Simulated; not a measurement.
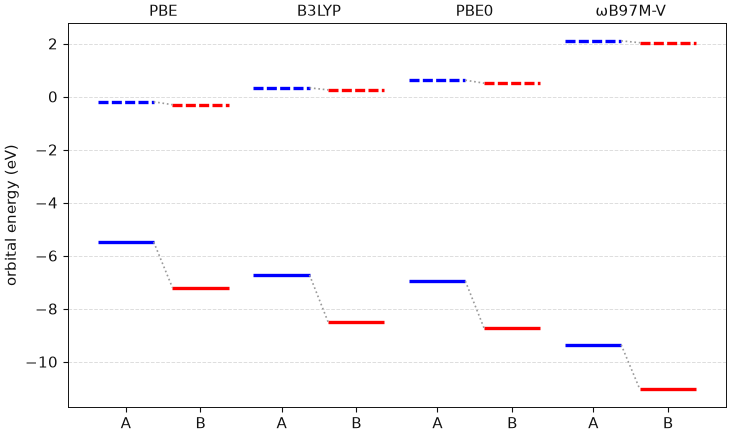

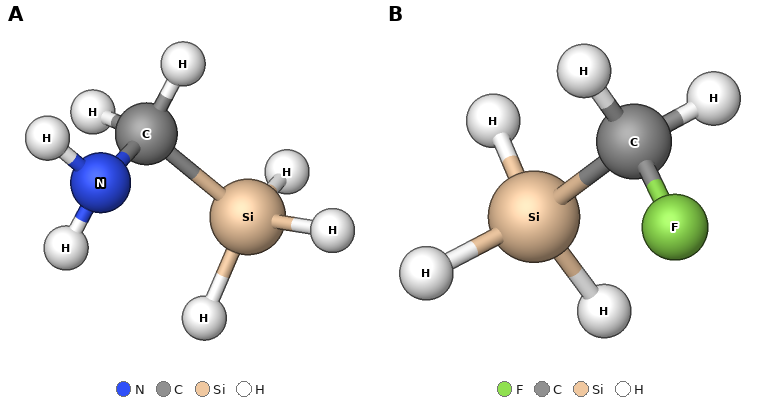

One change: A, CH₇NSi (SMILES NC[SiH3]), becomes B, CH₅FSi (SMILES FC[SiH3]). NH₂ on C is replaced by F. HOMO (solid) and LUMO (dashed) computed in def2-TZVPP at PBE0-D4/def2-TZVP geometries, both minima by their frequencies, gas phase. Empty levels above zero depend strongly on the basis.

**What does the change do to HOMO and LUMO?**

PBE: the HOMO falls by 1.72 eV, the LUMO falls by 0.11 eV, and the separation goes from 5.29 to 6.90 eV. B3LYP: the HOMO falls by 1.78 eV, the LUMO falls by 0.08 eV, and the separation goes from 7.06 to 8.76 eV. PBE0: the HOMO falls by 1.77 eV, the LUMO falls by 0.11 eV, and the separation goes from 7.58 to 9.24 eV. ωB97M-V: the HOMO falls by 1.68 eV, the LUMO falls by 0.07 eV, and the separation goes from 11.46 to 13.08 eV.

**Do the functionals agree on the effect?**

They agree on the direction for both levels; the HOMO shift lies between −1.78 and −1.68 eV and the LUMO shift between −0.11 and −0.07 eV, while the separations themselves differ by up to 6.2 eV between functionals.
